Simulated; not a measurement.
A periodic structure is given below.

```
CELL_PARAMETERS angstrom
4.00846 0.00000 0.00000
0.00000 4.00846 0.00000
0.00000 0.00000 4.00846
ATOMIC_POSITIONS crystal
Pt 0.00000 0.00000 0.00000
Pt 0.00000 0.50000 0.50000
Pt 0.50000 0.00000 0.50000
Pt 0.50000 0.50000 0.00000
```

Question: What does this file describe?

Answer: The element is platinum. It is face-centred cubic, space group Fm-3m (No. 225). The structure is of the kind named face-centred cubic (Cu type). The cell holds four atoms. Each Pt has twelve Pt in a cuboctahedral arrangement at 2.83 Å. The bonds build a three-dimensional framework.

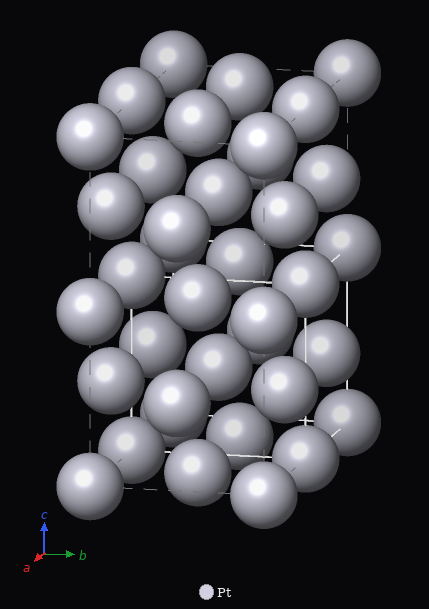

Spheres-only representation of a periodic structure, projected slightly off an axis. The drawing covers 2×1×2 cells, and the solid lines enclose one conventional unit cell. Colours: platinum light grey.

Origin of the cell: the standard structure of this element. The cell was then strained or its atoms displaced on purpose. A calculation with the program used it as input.

At this level of theory the cell isn't at rest (stretched, at -7 GPa), so its distances can differ from those at equilibrium, the more so the softer the solid.

Timing: a run of the PBE single point behind this took 1.3 s on 2 threads (processor not recorded). The program was a development build.
